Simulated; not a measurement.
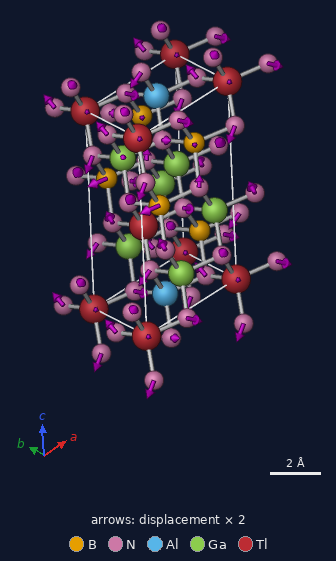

A relaxation of a crystal of AlTl$_{2}$Ga$_{4}$B$_{3}$N$_{10}$ (a generated structure, set up in P1) (coarse preliminary run). The starting structure is drawn; purple arrows show the displacements (the part carried along by the change of the cell is left out), 2 times their true length.

A ball-and-stick model of the cell of the calculation, seen slightly off an axis.

Case: elements placed on the zinc blende lattice with unlike neighbours.

All numbers below come from DFT PBE, scalar-relativistic, plane waves, PAW. Set-up: plane-wave cutoff 420 eV; k-point mesh 3 × 3 × 2; occupations gaussian; smearing width 0.1 eV; mesh shifted by (0, 0, 0.5); no spin polarisation; cell and atoms relaxed; force threshold 0.04 eV/Å; at most 50 steps.

### Describe the change and its energy.

After 10 accepted moves (15 points after the start) the energy has fallen by 826 meV per atom. The largest force component goes from 9.8 to 0.019 eV/Å. Pressure: 40.43 GPa at the start and 0.08 GPa at the end. The line search rejected the trial steps at points 3, 9, 10 of the run, counted from 0. At 2 points the geometry stayed and the basis and grid were re-selected for the new cell (energy shift of 4.1 meV per atom at most each time). The largest move relative to the cell is that of a B atom, 0.48 Å roughly along [−3 1 0]. Largest moves by element: B 0.48 Å, N 0.41 Å, Tl 0.11 Å, Ga 0.10 Å, Al 0.08 Å. The drawn cell changes as follows: a 5.264 → 5.519 Å (+4.9 %), b 5.264 → 5.336 Å (+1.4 %), c 8.040 → 8.236 Å (+2.4 %), α 83.7° → 84.0°, β 70.9° → 69.4°, γ 70.5° → 70.8°; the volume changes by +8.1 %. Among the contacts that change: B–N 1.838 → 2.547 Å, N–Tl 1.824 → 2.217 Å, B–N 1.867 → 1.496 Å, N–Tl 1.853 → 2.217 Å. Near contacts open, among them: B–N (1.84 → 2.55 Å). Among the angles between lasting bonds that change: B–N–Ga 109.3° → 131.2°, Ga–N–Tl 110.7° → 89.7°, B–N–Ga 109.5° → 129.9°. The space group stays P1 (No. 1).

Cost: the PBE cell relaxation behind this (20 atoms in its input) took 1.7 min of wall time on 4 threads of Arm Neoverse V2, with a peak memory of 0.76 GiB. Launch command: `dft run input.yaml --threads 4 --pin off --max-ram 9216MiB --backend cpu --events-out ev --progress --plain --runs-dir out`. The host was shared, so the time is rough. The program was a development build.
